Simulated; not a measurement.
**Run report: C$_{2}$H$_{5}$ (charge −1), single-point calculation**

The run: single-point calculation of C$_{2}$H$_{5}$, charge −1. Method and program: r2SCAN/STO-3G, RKS.

The geometry is that of the parent species in another charge or spin state. The geometry comes from this level: GFN2-xTB.

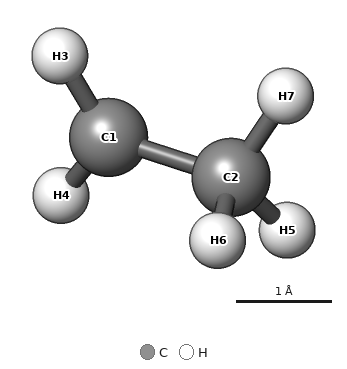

The structure as given in the input (ball-and-stick view, seen at a tilt; atoms are numbered from 1 in the order of the input). Bond lengths as drawn: C–C 1.47 Å and C–H 1.07 to 1.10 Å.

**The input**
```yaml
crystal:
  periodic: [false, false, false]
  atoms:
    - {symbol: C, position_ang: [-0.125610, -0.841030, 0.088540]}
    - {symbol: C, position_ang: [0.094360, 0.600370, -0.103760]}
    - {symbol: H, position_ang: [-1.119430, -1.242830, 0.109160]}
    - {symbol: H, position_ang: [0.692990, -1.489470, 0.330600]}
    - {symbol: H, position_ang: [1.075180, 0.795660, -0.537040]}
    - {symbol: H, position_ang: [0.058050, 1.141370, 0.852740]}
    - {symbol: H, position_ang: [-0.675560, 1.035940, -0.740230]}
basis:
  gaussian:
    orbitals: STO-3G
total_charge: -1
hamiltonian:
  xc: r2scan
accuracy: high
```

Run as:
```bash
dft run molecule.yaml --threads 1 --pin off --max-ram 2610MiB --events-out events.jsonl --progress --plain --runs-dir runs
```

**The program's output**
```
Functional definition: r2SCAN
  name "r2SCAN"
  parameter k0 = 0.174
  parameter k1 = 0.065
  parameter a1 = 4.9479
  exchange = r2scan_x(k0 = k0, k1 = k1, a1 = a1)
  correlation = r2scan_c
254 factors; integrals over basis functions are off by at most 1.4e-8 eV
mean field evaluation 1: about -2119.4756 eV, gradient 2.0e1 eV
mean field evaluation 2: about -2119.3129 eV, gradient 2.1e1 eV
mean field evaluation 4: about -2120.6344 eV, gradient 3.4e-1 eV
mean field evaluation 8: about -2120.5835 eV, gradient 1.4e-3 eV
mean field -2120.58354832 eV, -77.9300080176 hartree, gradient 5.8e-8 eV, S^2 0.000000; 0 other end points of the search recorded, 0 dependent functions left out
reference -2120.58354871 eV, -77.9300080321 hartree; 9, 9 occupied and 6, 6 virtual orbitals, 254 factors
Total energy: -2120.58354871 eV, -77.9300080321 hartree
```

**Key numbers**

| quantity | value |
| --- | --- |
| outcome | converged |
| total energy | −77.930008 hartree |
| basis functions | 15 |
| SCF solution under orbital rotations | stable |
| hardware | 1 thread of Arm Neoverse V1, 24 GiB of memory available, shared host |
| wall time | 2 s |
| peak memory | 0.13 GiB |
